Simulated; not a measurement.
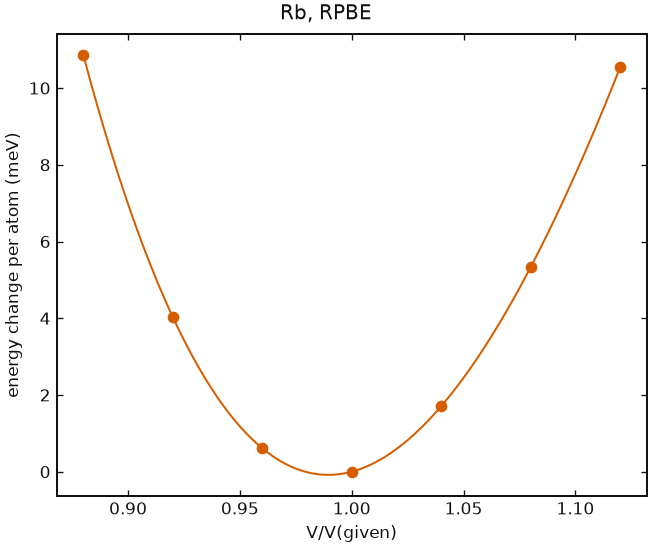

The plot gives the computed energy change per atom against V/V(given) for Rb, space group Im-3m (No. 229).

Cell as given: a = 5.091 Å, b = 5.091 Å, c = 5.091 Å, α = 109.47°, β = 109.47°, γ = 109.47°; 1 atom.

Method: plane-wave DFT, scalar-relativistic PAW made under PBE with cores redone for the functional, no dispersion; the given relaxed cell is scaled uniformly, energy at zero smearing counts from the unscaled cell, pressure at the given Fermi-Dirac smearing is positive in compression. Level: RPBE, no spin polarisation.

- wave cutoff: 420 eV
- smearing width: 0.1 eV
- k mesh: 13×13×13

V(given) is 101.57 Å³/atom.

**Give the fitted equation-of-state parameters.**

A third-order Birch–Murnaghan fit gives V0 = 100.50 Å³/atom, B0 = 2.37 GPa and B′ = 3.7.

Timing: 7 timed runs behind this (RPBE equation of state) took 1.9 to 2.1 s of wall time each (median 2 s), on 4 threads (processor not recorded). The program was a development build.
